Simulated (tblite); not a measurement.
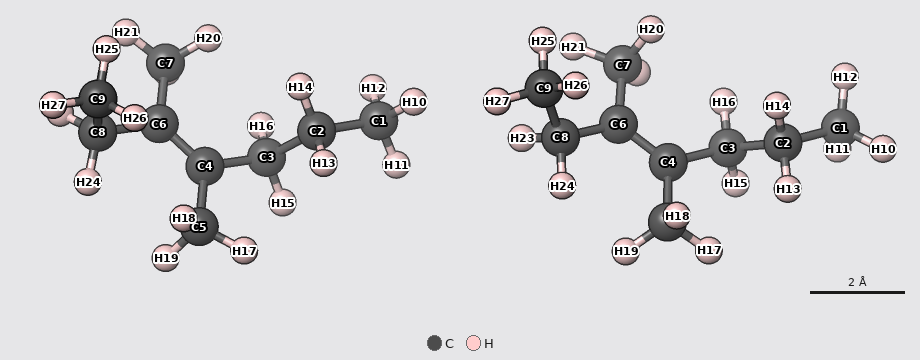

Two geometries of C₉H₁₈, drawn at one scale. One is the start of a relaxation, the other its converged end. The picture is a ball-and-stick view, seen at a tilt.

Method: GFN2-xTB geometry optimisation, gas phase (tblite 0.8.0). 

**Which of the two is the end point?**

The left one is the relaxed one. An H atom moves most after the best rigid fit: 1.06 Å. By element the largest moves are H 1.06 Å, C 0.43 Å. Among the contacts that change: C–C 1.461 → 1.507 Å, C–H 1.126 → 1.087 Å, C–C 1.498 → 1.533 Å, C–C 1.494 → 1.507 Å. Among the angles between lasting bonds that change: H–C–H 114.9° → 108.0°, C–C–H 105.0° → 110.4°, C–C–H 115.7° → 110.3°. Groups turn about C–C by about 25°, C–C by about 25°, C–C by about 25°. The energy falls by 0.609 eV in 152 geometry steps. The run took 1.4 s on 1 thread of Arm Neoverse V1 (shared host).
